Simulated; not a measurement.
Run report: AlN2H7S, molecular dynamics (part 1 of 3)

AlN2H7S, computed with RKS PBE-D4/def2-SVP.

It belongs to a series of runs on one base structure; here: dynamics from the highest image of the converged band. Figures and captions count atoms from 1; the log counts them from 0 in places.

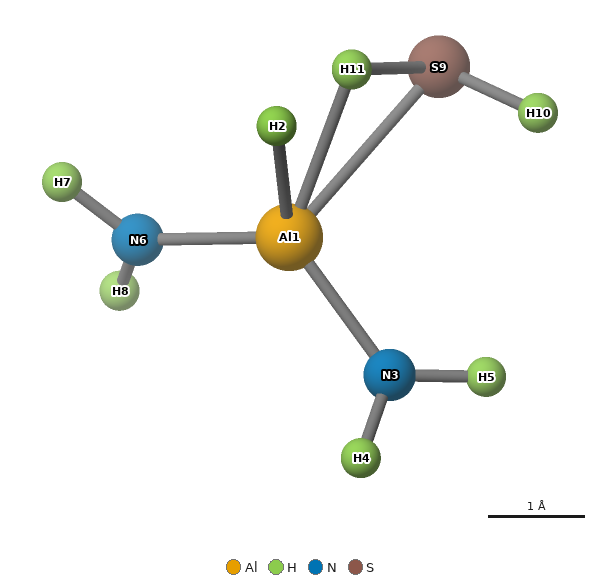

**Figure 1.** The input geometry (ball-and-stick view, seen at a tilt; atoms are numbered from 1 in the order of the input). Sticks mark near contacts.

## Summary

```tsv
quantity	value
outcome	finished
mean temperature over the second half	676 K
trajectory	200 steps, 100 fs
ensemble	nve
temperature in the input	100.0 K
time step	0.5 fs
potential energy (last step)	−20508.2860 eV
mean-field energy (last step)	−20508.1074 eV
largest force (length of the vector) (last step)	1.862 eV/Å
hardware	2 threads of Arm Neoverse V1, 24 GiB of memory available, shared host
wall time	5.6 min (CPU time 11 min)
peak memory	0.13 GiB
```

## Remarks

So short a trajectory is not equilibrated.

## Input file
```yaml
crystal:
  periodic: [false, false, false]
  atoms:
    - { symbol: Al, position_ang: [-0.044942, 0.271031, -0.047357] }
    - { symbol: H, position_ang: [-0.259536, -0.286115, 1.552443] }
    - { symbol: "N", position_ang: [1.559197, 0.202398, -0.843946] }
    - { symbol: H, position_ang: [1.911985, -0.615692, -1.344577] }
    - { symbol: H, position_ang: [2.307913, 0.885965, -0.723797] }
    - { symbol: "N", position_ang: [-1.588561, -0.043321, -0.890353] }
    - { symbol: H, position_ang: [-2.426391, -0.438915, -0.46105] }
    - { symbol: H, position_ang: [-1.792654, 0.274173, -1.840083] }
    - { symbol: S, position_ang: [0.022167, 2.403502, 1.258329] }
    - { symbol: H, position_ang: [1.352182, 2.274875, 1.532712] }
    - { symbol: H, position_ang: [-0.213063, 0.943201, 1.75708] }
basis:
  gaussian: { orbitals: def2-SVP }
hamiltonian:
  xc: pbe
  dispersion: d4
md:
  timestep: 0.5
  n_steps: 200
  ensemble: nve
  temperature: 100.0
  initial_velocities: maxwell_boltzmann
  seed: 7126
```

Launched with:
```bash
dft run input.yaml --threads 2 --pin off --max-ram 3072MiB --backend cpu --events-out ev --progress --plain --runs-dir out
```

## Output
```
Engine: dft, aarch64-unknown-linux-gnu
Functional definition: PBE
  parameter kappa = 0.804
  parameter beta = 0.06672455060314922
  exchange = pbe_x(kappa = kappa, mu = beta*pi^2/3)
  correlation = pbe_c(beta = beta)
1148 factors; their error is unknown
mean field evaluation 1: about -20490.7955 eV, gradient 9.0e1 eV
mean field evaluation 2: about -20372.6455 eV, gradient 1.9e2 eV
mean field evaluation 4: about -20506.4572 eV, gradient 2.0e1 eV
mean field evaluation 8: about -20507.7245 eV, gradient 2.7e-1 eV
mean field evaluation 16: about -20507.6598 eV, gradient 1.8e-3 eV
mean field -20507.65978018 eV, -753.6425963305 hartree, gradient 5.1e-5 eV, S^2 0.000000; 0 other end points of the search recorded, 0 dependent functions left out
the calculation of the forces begins
reference -20507.65982220 eV, -753.6425978746 hartree; 25, 25 occupied and 74, 74 virtual orbitals, 1148 factors
md step     0: t =     0.00 fs  T =   100.0 K  F+E_penalty+E_count = -20507.87985383 eV  E_kin = 0.116334 eV  conserved = -20507.76351983 eV  (30 SCF iters)
these checks for a lower state are left out or cut short: starts, cluster_reference, orbital_swaps, neighbouring_geometries, increment
1148 factors; their error is unknown
mean field -20507.65701008 eV, -753.6424945313 hartree, gradient 9.5e-6 eV, S^2 0.000000; 0 other end points of the search recorded, 0 dependent functions left out
the calculation of the forces begins
reference -20507.65705208 eV, -753.6424960748 hartree; 25, 25 occupied and 74, 74 virtual orbitals, 1148 factors
md step     1: t =     0.50 fs  T =    97.8 K  F+E_penalty+E_count = -20507.87722447 eV  E_kin = 0.113748 eV  conserved = -20507.76347649 eV  (32 SCF iters)
[... from here on the SCF iterations and repeated set-up lines of each step are left out, up to the last step ...]
md step     2: t =     1.00 fs  T =    91.9 K  F+E_penalty+E_count = -20507.87021075 eV  E_kin = 0.106856 eV  conserved = -20507.76335463 eV  (32 SCF iters)
md step     3: t =     1.50 fs  T =    83.8 K  F+E_penalty+E_count = -20507.86072006 eV  E_kin = 0.097519 eV  conserved = -20507.76320104 eV  (32 SCF iters)
md step     4: t =     2.00 fs  T =    75.7 K  F+E_penalty+E_count = -20507.85114153 eV  E_kin = 0.088063 eV  conserved = -20507.76307885 eV  (32 SCF iters)
md step     5: t =     2.50 fs  T =    69.1 K  F+E_penalty+E_count = -20507.84337932 eV  E_kin = 0.080345 eV  conserved = -20507.76303443 eV  (32 SCF iters)
md step     6: t =     3.00 fs  T =    64.5 K  F+E_penalty+E_count = -20507.83814294 eV  E_kin = 0.075071 eV  conserved = -20507.76307238 eV  (32 SCF iters)
md step     7: t =     3.50 fs  T =    61.6 K  F+E_penalty+E_count = -20507.83487236 eV  E_kin = 0.071717 eV  conserved = -20507.76315521 eV  (32 SCF iters)
md step     8: t =     4.00 fs  T =    59.4 K  F+E_penalty+E_count = -20507.83230389 eV  E_kin = 0.069076 eV  conserved = -20507.76322765 eV  (32 SCF iters)
md step     9: t =     4.50 fs  T =    56.8 K  F+E_penalty+E_count = -20507.82931364 eV  E_kin = 0.066066 eV  conserved = -20507.76324791 eV  (32 SCF iters)
md step    10: t =     5.00 fs  T =    53.6 K  F+E_penalty+E_count = -20507.82556986 eV  E_kin = 0.062364 eV  conserved = -20507.76320562 eV  (32 SCF iters)
md step    11: t =     5.50 fs  T =    50.4 K  F+E_penalty+E_count = -20507.82170918 eV  E_kin = 0.058588 eV  conserved = -20507.76312104 eV  (32 SCF iters)
md step    12: t =     6.00 fs  T =    48.1 K  F+E_penalty+E_count = -20507.81903494 eV  E_kin = 0.056003 eV  conserved = -20507.76303167 eV  (32 SCF iters)
md step    13: t =     6.50 fs  T =    48.1 K  F+E_penalty+E_count = -20507.81893719 eV  E_kin = 0.055962 eV  conserved = -20507.76297541 eV  (32 SCF iters)
md step    14: t =     7.00 fs  T =    51.0 K  F+E_penalty+E_count = -20507.82229180 eV  E_kin = 0.059313 eV  conserved = -20507.76297837 eV  (32 SCF iters)
md step    15: t =     7.50 fs  T =    56.7 K  F+E_penalty+E_count = -20507.82904578 eV  E_kin = 0.065999 eV  conserved = -20507.76304684 eV  (32 SCF iters)
md step    16: t =     8.00 fs  T =    64.4 K  F+E_penalty+E_count = -20507.83811416 eV  E_kin = 0.074948 eV  conserved = -20507.76316584 eV  (32 SCF iters)
md step    17: t =     8.50 fs  T =    72.5 K  F+E_penalty+E_count = -20507.84762038 eV  E_kin = 0.084318 eV  conserved = -20507.76330189 eV  (32 SCF iters)
md step    18: t =     9.00 fs  T =    79.1 K  F+E_penalty+E_count = -20507.85542851 eV  E_kin = 0.092017 eV  conserved = -20507.76341169 eV  (31 SCF iters)
md step    19: t =     9.50 fs  T =    82.8 K  F+E_penalty+E_count = -20507.85982402 eV  E_kin = 0.096368 eV  conserved = -20507.76345650 eV  (32 SCF iters)
md step    20: t =    10.00 fs  T =    83.1 K  F+E_penalty+E_count = -20507.86011429 eV  E_kin = 0.096695 eV  conserved = -20507.76341888 eV  (32 SCF iters)
md step    21: t =    10.50 fs  T =    80.4 K  F+E_penalty+E_count = -20507.85688691 eV  E_kin = 0.093572 eV  conserved = -20507.76331517 eV  (32 SCF iters)
md step    22: t =    11.00 fs  T =    76.1 K  F+E_penalty+E_count = -20507.85174445 eV  E_kin = 0.088551 eV  conserved = -20507.76319308 eV  (32 SCF iters)
md step    23: t =    11.50 fs  T =    71.7 K  F+E_penalty+E_count = -20507.84656357 eV  E_kin = 0.083453 eV  conserved = -20507.76311073 eV  (32 SCF iters)
md step    24: t =    12.00 fs  T =    68.3 K  F+E_penalty+E_count = -20507.84260984 eV  E_kin = 0.079505 eV  conserved = -20507.76310439 eV  (32 SCF iters)
md step    25: t =    12.50 fs  T =    66.0 K  F+E_penalty+E_count = -20507.83998512 eV  E_kin = 0.076817 eV  conserved = -20507.76316766 eV  (32 SCF iters)
md step    26: t =    13.00 fs  T =    64.0 K  F+E_penalty+E_count = -20507.83772040 eV  E_kin = 0.074463 eV  conserved = -20507.76325702 eV  (32 SCF iters)
md step    27: t =    13.50 fs  T =    61.1 K  F+E_penalty+E_count = -20507.83444048 eV  E_kin = 0.071123 eV  conserved = -20507.76331747 eV  (30 SCF iters)
md step    28: t =    14.00 fs  T =    56.6 K  F+E_penalty+E_count = -20507.82920368 eV  E_kin = 0.065891 eV  conserved = -20507.76331293 eV  (31 SCF iters)
md step    29: t =    14.50 fs  T =    50.6 K  F+E_penalty+E_count = -20507.82206686 eV  E_kin = 0.058826 eV  conserved = -20507.76324056 eV  (31 SCF iters)
md step    30: t =    15.00 fs  T =    43.9 K  F+E_penalty+E_count = -20507.81414424 eV  E_kin = 0.051018 eV  conserved = -20507.76312661 eV  (31 SCF iters)
md step    31: t =    15.50 fs  T =    38.0 K  F+E_penalty+E_count = -20507.80720662 eV  E_kin = 0.044194 eV  conserved = -20507.76301239 eV  (31 SCF iters)
md step    32: t =    16.00 fs  T =    34.5 K  F+E_penalty+E_count = -20507.80303925 eV  E_kin = 0.040102 eV  conserved = -20507.76293752 eV  (31 SCF iters)
md step    33: t =    16.50 fs  T =    34.3 K  F+E_penalty+E_count = -20507.80281597 eV  E_kin = 0.039888 eV  conserved = -20507.76292770 eV  (31 SCF iters)
md step    34: t =    17.00 fs  T =    37.6 K  F+E_penalty+E_count = -20507.80669006 eV  E_kin = 0.043702 eV  conserved = -20507.76298783 eV  (31 SCF iters)
md step    35: t =    17.50 fs  T =    43.5 K  F+E_penalty+E_count = -20507.81371651 eV  E_kin = 0.050616 eV  conserved = -20507.76310047 eV  (31 SCF iters)
md step    36: t =    18.00 fs  T =    50.6 K  F+E_penalty+E_count = -20507.82213103 eV  E_kin = 0.058901 eV  conserved = -20507.76322966 eV  (31 SCF iters)
md step    37: t =    18.50 fs  T =    57.2 K  F+E_penalty+E_count = -20507.82991923 eV  E_kin = 0.066588 eV  conserved = -20507.76333142 eV  (31 SCF iters)
md step    38: t =    19.00 fs  T =    62.0 K  F+E_penalty+E_count = -20507.83550808 eV  E_kin = 0.072139 eV  conserved = -20507.76336900 eV  (30 SCF iters)
md step    39: t =    19.50 fs  T =    64.5 K  F+E_penalty+E_count = -20507.83833011 eV  E_kin = 0.075000 eV  conserved = -20507.76333058 eV  (31 SCF iters)
md step    40: t =    20.00 fs  T =    65.1 K  F+E_penalty+E_count = -20507.83899292 eV  E_kin = 0.075753 eV  conserved = -20507.76323948 eV  (31 SCF iters)
md step    41: t =    20.50 fs  T =    65.1 K  F+E_penalty+E_count = -20507.83891094 eV  E_kin = 0.075765 eV  conserved = -20507.76314621 eV  (31 SCF iters)
md step    42: t =    21.00 fs  T =    65.7 K  F+E_penalty+E_count = -20507.83952376 eV  E_kin = 0.076420 eV  conserved = -20507.76310400 eV  (31 SCF iters)
md step    43: t =    21.50 fs  T =    67.4 K  F+E_penalty+E_count = -20507.84148892 eV  E_kin = 0.078351 eV  conserved = -20507.76313754 eV  (30 SCF iters)
md step    44: t =    22.00 fs  T =    69.7 K  F+E_penalty+E_count = -20507.84430782 eV  E_kin = 0.081079 eV  conserved = -20507.76322846 eV  (31 SCF iters)
md step    45: t =    22.50 fs  T =    71.6 K  F+E_penalty+E_count = -20507.84660047 eV  E_kin = 0.083273 eV  conserved = -20507.76332787 eV  (31 SCF iters)
md step    46: t =    23.00 fs  T =    71.8 K  F+E_penalty+E_count = -20507.84685336 eV  E_kin = 0.083470 eV  conserved = -20507.76338370 eV  (31 SCF iters)
md step    47: t =    23.50 fs  T =    69.5 K  F+E_penalty+E_count = -20507.84421848 eV  E_kin = 0.080852 eV  conserved = -20507.76336697 eV  (31 SCF iters)
md step    48: t =    24.00 fs  T =    65.1 K  F+E_penalty+E_count = -20507.83896941 eV  E_kin = 0.075688 eV  conserved = -20507.76328115 eV  (30 SCF iters)
md step    49: t =    24.50 fs  T =    59.6 K  F+E_penalty+E_count = -20507.83245857 eV  E_kin = 0.069303 eV  conserved = -20507.76315589 eV  (30 SCF iters)
md step    50: t =    25.00 fs  T =    54.7 K  F+E_penalty+E_count = -20507.82666156 eV  E_kin = 0.063629 eV  conserved = -20507.76303254 eV  (30 SCF iters)
md step    51: t =    25.50 fs  T =    52.1 K  F+E_penalty+E_count = -20507.82352920 eV  E_kin = 0.060580 eV  conserved = -20507.76294927 eV  (30 SCF iters)
md step    52: t =    26.00 fs  T =    52.8 K  F+E_penalty+E_count = -20507.82438291 eV  E_kin = 0.061453 eV  conserved = -20507.76292991 eV  (30 SCF iters)
md step    53: t =    26.50 fs  T =    57.2 K  F+E_penalty+E_count = -20507.82953630 eV  E_kin = 0.066559 eV  conserved = -20507.76297756 eV  (30 SCF iters)
md step    54: t =    27.00 fs  T =    64.6 K  F+E_penalty+E_count = -20507.83824792 eV  E_kin = 0.075174 eV  conserved = -20507.76307347 eV  (30 SCF iters)
md step    55: t =    27.50 fs  T =    73.8 K  F+E_penalty+E_count = -20507.84902446 eV  E_kin = 0.085843 eV  conserved = -20507.76318120 eV  (30 SCF iters)
md step    56: t =    28.00 fs  T =    83.3 K  F+E_penalty+E_count = -20507.86019907 eV  E_kin = 0.096942 eV  conserved = -20507.76325723 eV  (30 SCF iters)
md step    57: t =    28.50 fs  T =    92.3 K  F+E_penalty+E_count = -20507.87060645 eV  E_kin = 0.107338 eV  conserved = -20507.76326889 eV  (30 SCF iters)
md step    58: t =    29.00 fs  T =   100.5 K  F+E_penalty+E_count = -20507.88008591 eV  E_kin = 0.116875 eV  conserved = -20507.76321049 eV  (30 SCF iters)
md step    59: t =    29.50 fs  T =   108.7 K  F+E_penalty+E_count = -20507.88955349 eV  E_kin = 0.126442 eV  conserved = -20507.76311180 eV  (30 SCF iters)
md step    60: t =    30.00 fs  T =   118.2 K  F+E_penalty+E_count = -20507.90053065 eV  E_kin = 0.137503 eV  conserved = -20507.76302730 eV  (29 SCF iters)
md step    61: t =    30.50 fs  T =   130.1 K  F+E_penalty+E_count = -20507.91430596 eV  E_kin = 0.151298 eV  conserved = -20507.76300757 eV  (29 SCF iters)
md step    62: t =    31.00 fs  T =   144.5 K  F+E_penalty+E_count = -20507.93116445 eV  E_kin = 0.168095 eV  conserved = -20507.76306952 eV  (29 SCF iters)
md step    63: t =    31.50 fs  T =   160.7 K  F+E_penalty+E_count = -20507.95013202 eV  E_kin = 0.186946 eV  conserved = -20507.76318583 eV  (30 SCF iters)
md step    64: t =    32.00 fs  T =   177.2 K  F+E_penalty+E_count = -20507.96939116 eV  E_kin = 0.206089 eV  conserved = -20507.76330184 eV  (30 SCF iters)
md step    65: t =    32.50 fs  T =   192.3 K  F+E_penalty+E_count = -20507.98712159 eV  E_kin = 0.223756 eV  conserved = -20507.76336556 eV  (30 SCF iters)
md step    66: t =    33.00 fs  T =   205.4 K  F+E_penalty+E_count = -20508.00230748 eV  E_kin = 0.238955 eV  conserved = -20507.76335239 eV  (29 SCF iters)
md step    67: t =    33.50 fs  T =   216.5 K  F+E_penalty+E_count = -20508.01513253 eV  E_kin = 0.251860 eV  conserved = -20507.76327219 eV  (29 SCF iters)
md step    68: t =    34.00 fs  T =   226.7 K  F+E_penalty+E_count = -20508.02684372 eV  E_kin = 0.263683 eV  conserved = -20507.76316038 eV  (29 SCF iters)
md step    69: t =    34.50 fs  T =   237.4 K  F+E_penalty+E_count = -20508.03920726 eV  E_kin = 0.276143 eV  conserved = -20507.76306409 eV  (29 SCF iters, 3 dispersion substeps)
md step    70: t =    35.00 fs  T =   249.9 K  F+E_penalty+E_count = -20508.05379425 eV  E_kin = 0.290772 eV  conserved = -20507.76302181 eV  (30 SCF iters, 3 dispersion substeps)
md step    71: t =    35.50 fs  T =   265.0 K  F+E_penalty+E_count = -20508.07136216 eV  E_kin = 0.308310 eV  conserved = -20507.76305251 eV  (30 SCF iters, 3 dispersion substeps)
md step    72: t =    36.00 fs  T =   282.3 K  F+E_penalty+E_count = -20508.09154850 eV  E_kin = 0.328401 eV  conserved = -20507.76314712 eV  (30 SCF iters, 3 dispersion substeps)
md step    73: t =    36.50 fs  T =   300.6 K  F+E_penalty+E_count = -20508.11301578 eV  E_kin = 0.349748 eV  conserved = -20507.76326774 eV  (30 SCF iters, 3 dispersion substeps)
md step    74: t =    37.00 fs  T =   318.6 K  F+E_penalty+E_count = -20508.13404441 eV  E_kin = 0.370685 eV  conserved = -20507.76335949 eV  (30 SCF iters, 3 dispersion substeps)
md step    75: t =    37.50 fs  T =   335.2 K  F+E_penalty+E_count = -20508.15337790 eV  E_kin = 0.390004 eV  conserved = -20507.76337349 eV  (30 SCF iters, 3 dispersion substeps)
md step    76: t =    38.00 fs  T =   350.4 K  F+E_penalty+E_count = -20508.17095202 eV  E_kin = 0.407657 eV  conserved = -20507.76329516 eV  (30 SCF iters, 3 dispersion substeps)
md step    77: t =    38.50 fs  T =   365.3 K  F+E_penalty+E_count = -20508.18808616 eV  E_kin = 0.424926 eV  conserved = -20507.76316015 eV  (30 SCF iters, 3 dispersion substeps)
md step    78: t =    39.00 fs  T =   381.6 K  F+E_penalty+E_count = -20508.20691628 eV  E_kin = 0.443875 eV  conserved = -20507.76304123 eV  (30 SCF iters, 3 dispersion substeps)
md step    79: t =    39.50 fs  T =   400.8 K  F+E_penalty+E_count = -20508.22928778 eV  E_kin = 0.466281 eV  conserved = -20507.76300713 eV  (31 SCF iters, 3 dispersion substeps)
md step    80: t =    40.00 fs  T =   423.5 K  F+E_penalty+E_count = -20508.25572439 eV  E_kin = 0.492644 eV  conserved = -20507.76308062 eV  (30 SCF iters, 3 dispersion substeps)
md step    81: t =    40.50 fs  T =   448.6 K  F+E_penalty+E_count = -20508.28508757 eV  E_kin = 0.521860 eV  conserved = -20507.76322792 eV  (30 SCF iters, 3 dispersion substeps)
md step    82: t =    41.00 fs  T =   474.2 K  F+E_penalty+E_count = -20508.31509406 eV  E_kin = 0.551712 eV  conserved = -20507.76338218 eV  (30 SCF iters, 3 dispersion substeps)
md step    83: t =    41.50 fs  T =   498.4 K  F+E_penalty+E_count = -20508.34333906 eV  E_kin = 0.579857 eV  conserved = -20507.76348163 eV  (29 SCF iters, 3 dispersion substeps)
md step    84: t =    42.00 fs  T =   519.8 K  F+E_penalty+E_count = -20508.36824824 eV  E_kin = 0.604752 eV  conserved = -20507.76349591 eV  (30 SCF iters, 3 dispersion substeps)
md step    85: t =    42.50 fs  T =   538.2 K  F+E_penalty+E_count = -20508.38954196 eV  E_kin = 0.626110 eV  conserved = -20507.76343228 eV  (30 SCF iters, 3 dispersion substeps)
md step    86: t =    43.00 fs  T =   554.3 K  F+E_penalty+E_count = -20508.40812860 eV  E_kin = 0.644803 eV  conserved = -20507.76332585 eV  (30 SCF iters, 3 dispersion substeps)
md step    87: t =    43.50 fs  T =   569.4 K  F+E_penalty+E_count = -20508.42558970 eV  E_kin = 0.662365 eV  conserved = -20507.76322502 eV  (29 SCF iters, 3 dispersion substeps)
md step    88: t =    44.00 fs  T =   584.8 K  F+E_penalty+E_count = -20508.44346770 eV  E_kin = 0.680291 eV  conserved = -20507.76317687 eV  (30 SCF iters, 3 dispersion substeps)
md step    89: t =    44.50 fs  T =   601.1 K  F+E_penalty+E_count = -20508.46254618 eV  E_kin = 0.699335 eV  conserved = -20507.76321109 eV  (29 SCF iters, 3 dispersion substeps)
md step    90: t =    45.00 fs  T =   618.1 K  F+E_penalty+E_count = -20508.48235891 eV  E_kin = 0.719036 eV  conserved = -20507.76332306 eV  (31 SCF iters, 3 dispersion substeps)
md step    91: t =    45.50 fs  T =   634.2 K  F+E_penalty+E_count = -20508.50122814 eV  E_kin = 0.737763 eV  conserved = -20507.76346510 eV  (30 SCF iters, 3 dispersion substeps)
md step    92: t =    46.00 fs  T =   647.7 K  F+E_penalty+E_count = -20508.51699995 eV  E_kin = 0.753438 eV  conserved = -20507.76356166 eV  (30 SCF iters, 3 dispersion substeps)
md step    93: t =    46.50 fs  T =   657.3 K  F+E_penalty+E_count = -20508.52821646 eV  E_kin = 0.764664 eV  conserved = -20507.76355240 eV  (28 SCF iters, 3 dispersion substeps)
md step    94: t =    47.00 fs  T =   663.3 K  F+E_penalty+E_count = -20508.53502620 eV  E_kin = 0.771586 eV  conserved = -20507.76344053 eV  (30 SCF iters, 3 dispersion substeps)
md step    95: t =    47.50 fs  T =   666.9 K  F+E_penalty+E_count = -20508.53911758 eV  E_kin = 0.775817 eV  conserved = -20507.76330059 eV  (30 SCF iters, 3 dispersion substeps)
md step    96: t =    48.00 fs  T =   670.0 K  F+E_penalty+E_count = -20508.54260654 eV  E_kin = 0.779386 eV  conserved = -20507.76322028 eV  (29 SCF iters, 3 dispersion substeps)
md step    97: t =    48.50 fs  T =   673.5 K  F+E_penalty+E_count = -20508.54674024 eV  E_kin = 0.783513 eV  conserved = -20507.76322707 eV  (29 SCF iters, 3 dispersion substeps)
md step    98: t =    49.00 fs  T =   677.5 K  F+E_penalty+E_count = -20508.55147592 eV  E_kin = 0.788199 eV  conserved = -20507.76327701 eV  (28 SCF iters, 3 dispersion substeps)
md step    99: t =    49.50 fs  T =   681.5 K  F+E_penalty+E_count = -20508.55610000 eV  E_kin = 0.792789 eV  conserved = -20507.76331127 eV  (30 SCF iters, 3 dispersion substeps)
md step   100: t =    50.00 fs  T =   684.9 K  F+E_penalty+E_count = -20508.56009909 eV  E_kin = 0.796793 eV  conserved = -20507.76330646 eV  (28 SCF iters, 3 dispersion substeps)
md step   101: t =    50.50 fs  T =   687.9 K  F+E_penalty+E_count = -20508.56353321 eV  E_kin = 0.800258 eV  conserved = -20507.76327557 eV  (30 SCF iters, 3 dispersion substeps)
md step   102: t =    51.00 fs  T =   690.8 K  F+E_penalty+E_count = -20508.56684861 eV  E_kin = 0.803606 eV  conserved = -20507.76324241 eV  (29 SCF iters, 3 dispersion substeps)
md step   103: t =    51.50 fs  T =   693.9 K  F+E_penalty+E_count = -20508.57051008 eV  E_kin = 0.807286 eV  conserved = -20507.76322394 eV  (30 SCF iters, 3 dispersion substeps)
```
